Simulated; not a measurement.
Run report: GaN, single-point calculation

System: GaN (slab, 4 atoms in the cell).
Method: DFT, PBE, dispersion d3bj, plane waves, PAW, PAW set soft_1.

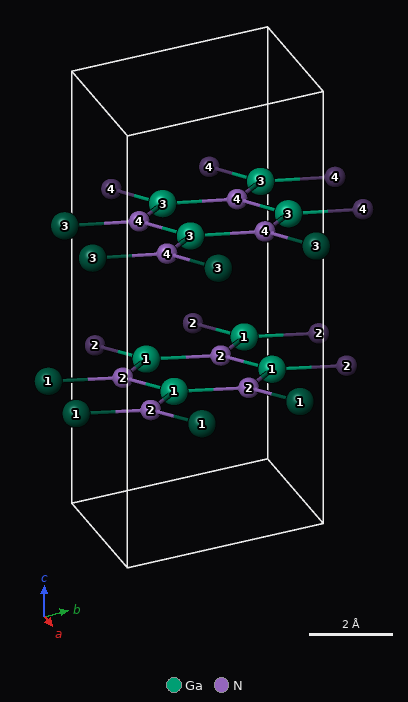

Figure 1. The structure (ball-and-stick view of the 2 × 2 repeat of the cell, with the vacuum cut short, seen slightly off an axis; neighbours outside the cell are drawn fainter; atoms are numbered from 1 in the order of the input). An atom can appear more than once, as a periodic image.

Input
```yaml
crystal:
  lattice:
    - [3.2065728708, 0.0, 0.0]
    - [-1.6032864354, 2.7769735652, 0.0]
    - [0.0, 0.0, 17.5]
  atoms:
    - { symbol: Ga, position: [0.3333333333, 0.6666666667, 0.2571428571] }
    - { symbol: "N", position: [0.6666666667, 0.3333333333, 0.2565066098] }
    - { symbol: Ga, position: [0.3333333333, 0.8333333333, 0.4745279656] }
    - { symbol: "N", position: [0.6666666667, 0.5, 0.4751931645] }
basis:
  ecutwfc: 420
kpoints:
  mp_grid: { grid: [0, 9, 1] }
hamiltonian:
  xc: pbe
  pseudopotentials: { kind: paw, paw: { folder: soft_1 } }
  dispersion: d3bj
scf:
  occupations: { method: gaussian, width: 0.05 }
  max_iter: 100
output:
  forces: true
  eigenvalues: true
efield:
  axis: 3
  dipole_correction: true
  ramp_width: 0.04
```

Machine: 1 thread of Intel Xeon (Granite Rapids), 32 GiB of memory available, shared host.

Run as:
```bash
dft run input.yaml --threads 1 --pin off --max-ram 3072MiB --backend cpu --events-out ev --progress --plain --runs-dir out
```

What the program printed
```
Error: invalid value for `kpoints.mp_grid.grid`: each dimension must be in 1..=255
```

Outcome

```tsv
quantity	value
outcome	refused by the program
```

This input holds a deliberate fault: a mesh with a zero or a mesh and a spacing (`kpoints.mp_grid.grid`). The program refused the input: “invalid value for `kpoints.mp_grid.grid`: each dimension must be in 1..=255”

Cost: the run behind this (4 atoms in its input) lasted 0.08 s of wall time on one thread of Intel Xeon 6975P-C (Granite Rapids). The machine was shared, so the time is rough. The program was a development build.
